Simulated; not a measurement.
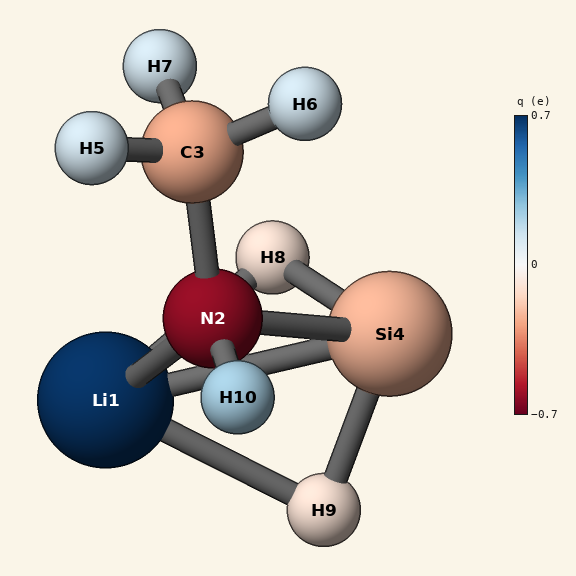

Atoms are coloured by their Mulliken charges. The geometry was computed by an optimisation with PBE0-D4/def2-TZVP. No frequency run is at hand to confirm it as a minimum. Properties computed with RKS PBE0-D4/def2-TZVP.

Question: Which atom carries the highest charge (most positive or least negative)?

Answer: Li1 (0.68 e).

Question: And the lowest?

Answer: N2 (−0.61 e).

Give the Mulliken charges atom by atom.

```json
{"atom": "Li1", "value (e)": "0.68"}
{"atom": "N2", "value (e)": "−0.61"}
{"atom": "C3", "value (e)": "−0.26"}
{"atom": "Si4", "value (e)": "−0.23"}
{"atom": "H5", "value (e)": "0.12"}
{"atom": "H6", "value (e)": "0.13"}
{"atom": "H7", "value (e)": "0.12"}
{"atom": "H8", "value (e)": "−0.09"}
{"atom": "H9", "value (e)": "−0.10"}
{"atom": "H10", "value (e)": "0.23"}
```

Mulliken values depend strongly on the basis set and can even reverse the polarity of a bond.

The PBE0-D4/def2-TZVP run behind this (10 atoms in its input) needed 29 s on 2 threads of Arm Neoverse V2. The command was `dft run in.yaml --threads 2 --pin off --events-out ev --progress --plain --max-ram 4352MiB`. The host was shared, so the time is rough. The program was a development build.
